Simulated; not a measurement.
# Calculations on C₄H₈Si

## 1. Relaxation

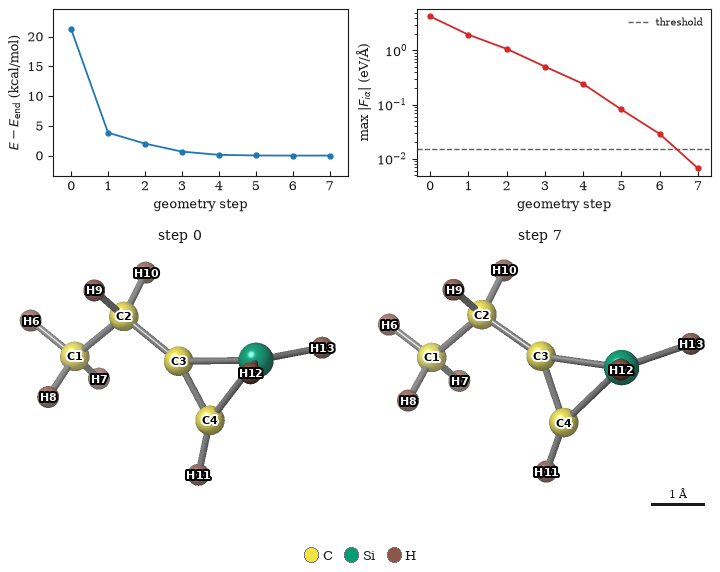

First and last geometry of a relaxation of C$_{4}$H$_{8}$Si, with the history of the run. A ball-and-stick model, seen at a tilt.

The run was meant to prepare an end point of a later path (torsion) calculation, from a guessed geometry; whether the relaxed structure still is that end point isn't judged here.

Method: RKS B3LYP-D4/def2-SVP. Set-up: no spin polarisation; force threshold 0.015 eV/Å; at most 40 steps.

### Did the run converge, and what did it change?

It converged. The atom that moves furthest after the best rigid fit is an H atom (0.29 Å). By element the largest moves are H 0.29 Å, Si 0.18 Å, C 0.13 Å. Near-neighbour distances that change, for instance: C–Si 1.716 → 1.822 Å, C–C 1.462 → 1.529 Å, C–H 1.161 → 1.101 Å, C–C 1.280 → 1.340 Å. Among the angles between lasting bonds that change: C–C–C 151.7° → 137.7°, C–Si–H 108.3° → 121.8°, C–C–Si 142.3° → 154.2°. Over 7 geometry steps the energy falls by 21.3 kcal/mol. Largest force component: 4.3 eV/Å at the start, 0.0067 eV/Å at the end.

```tsv
step	E − E(0), kcal/mol	largest force component, eV/Å
0	0.00	4.2577
1	-17.42	1.9560
2	-19.25	1.0708
3	-20.60	0.5049
4	-21.14	0.2418
5	-21.25	0.0812
6	-21.27	0.0289
7	-21.27	0.0067
```

## 2. Relaxation

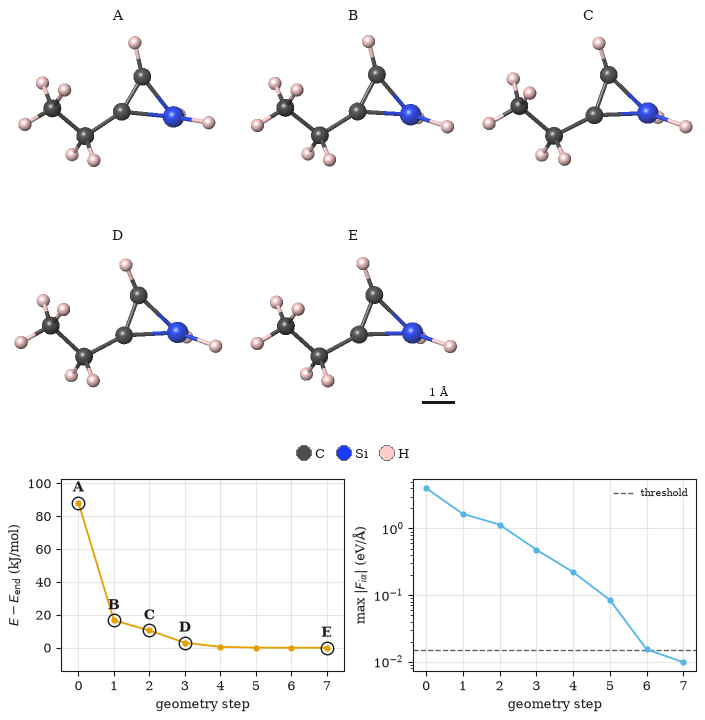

Frames of a relaxation of C$_{4}$H$_{8}$Si, marked on the history of the run. Style: ball-and-stick. Shown at a tilt.

The run was meant to prepare an end point of a later path (torsion) calculation, from a guessed geometry; whether the relaxed structure still is that end point isn't judged here.

These are results of RKS B3LYP-D4/def2-SVP, not measurements.

Input file:
```yaml
crystal:
  periodic: [false, false, false]
  atoms:
    - { symbol: C, position_ang: [-1.375, 1.2502, -0.1871] }
    - { symbol: C, position_ang: [-0.0961, 0.9385, 0.4494] }
    - { symbol: C, position_ang: [0.9024, 1.90782, 0.07981] }
    - { symbol: C, position_ang: [1.2642, 2.98549, -0.50881] }
    - { symbol: Si, position_ang: [2.60794, 2.34201, 0.34216] }
    - { symbol: H, position_ang: [-1.7496, 2.304, 0.1259] }
    - { symbol: H, position_ang: [-1.3151, 1.3119, -1.2873] }
    - { symbol: H, position_ang: [-2.1652, 0.5946, 0.0703] }
    - { symbol: H, position_ang: [0.2303, -0.11347, 0.15855] }
    - { symbol: H, position_ang: [-0.21571, 0.89641, 1.53963] }
    - { symbol: H, position_ang: [0.803, 3.68798, -1.23826] }
    - { symbol: H, position_ang: [3.65282, 1.78045, -0.57042] }
    - { symbol: H, position_ang: [2.9287, 3.23803, 1.42689] }
basis:
  gaussian: { orbitals: def2-SVP }
hamiltonian:
  xc: b3lyp
  dispersion: d4
relax:
  f_tol: 0.015
  max_steps: 40
```

Command:
```bash
dft run input.yaml --threads 2 --pin off --max-ram 3072MiB --backend cpu --events-out ev --progress --plain --runs-dir out
```

Q: Describe the path.

A: H13 moves most after the best rigid fit: 0.29 Å. Largest moves by element: H 0.29 Å, Si 0.18 Å, C 0.12 Å. Some distances before and after: C4–Si5 1.716 → 1.822 Å, C1–C2 1.462 → 1.529 Å, C3–C4 1.280 → 1.340 Å, C1–H6 1.161 → 1.102 Å. Bond angles that change, for instance: C2–C3–C4 151.7° → 137.7°, C4–Si5–H13 108.3° → 121.8°, C2–C3–Si5 142.3° → 154.2°. The energy falls by 88.4 kJ/mol in 7 geometry steps. The largest force component goes from 4.1 to 0.0098 eV/Å. Cost: 10 s on 2 threads of AMD EPYC 9R45 96-Core Processor (Zen 5) (shared host), peak memory 0.27 GiB. From step 0 to 1: H13 moves most (0.19 Å), energy −71.7 kJ/mol. From step 1 to 2: H8 moves most (0.20 Å), energy −6.17 kJ/mol. From step 2 to 3: H6 moves most (0.20 Å), energy −7.47 kJ/mol. From step 3 to 7: H11 moves most (0.09 Å), energy −3.05 kJ/mol.

## 3. Path

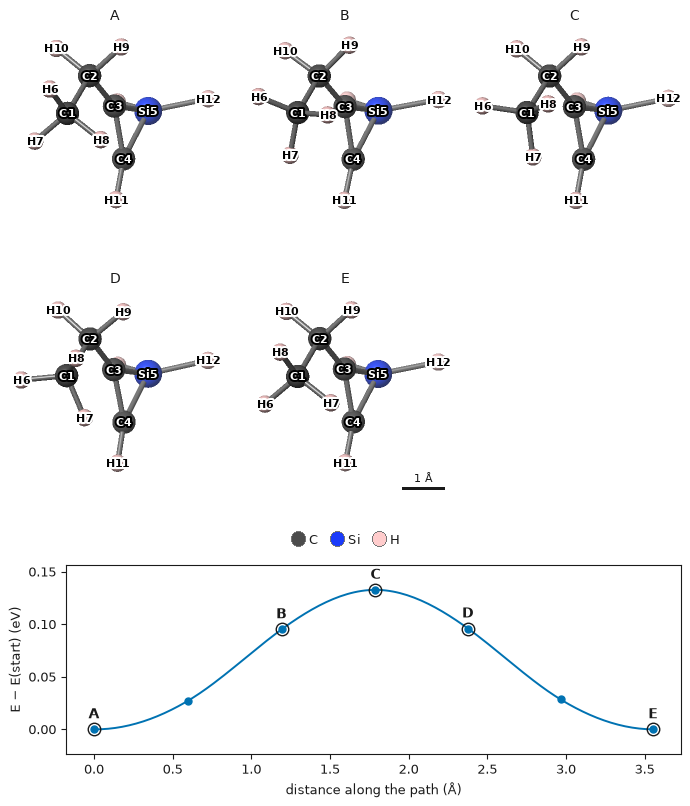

A nudged-elastic-band calculation for C$_{4}$H$_{8}$Si. Images are numbered from 0 (start) to 6 (end). Frames A to E are images 0, 2, 3, 4, 6. Style: ball-and-stick. Shown from a free direction.

Theory: RKS B3LYP-D4/def2-SVP. Run with 5 movable images; climbing image; force threshold 0.05 eV/Å; iteration limit 60; starting path through a guess of the saddle point.

Q: What happens along the path, and what is the barrier?

A: The barrier is about 0.133 eV in both directions, with image 3 at the top; the ends have the same energy. The motion is a rotation about the C–C bond by about 120°. No bond forms or breaks between the ends. The band converged in 6 iterations. The largest component of the band force went from 4.9 to 0.029 eV/Å. The climbing image converged on the top of the path. Its vibrational analysis gives one imaginary mode (241i cm⁻¹), as a transition state must have.

Cost: 40 s on 2 threads of AMD EPYC 9R45 96-Core Processor (Zen 5), on a shared host, peak memory 0.28 GiB.
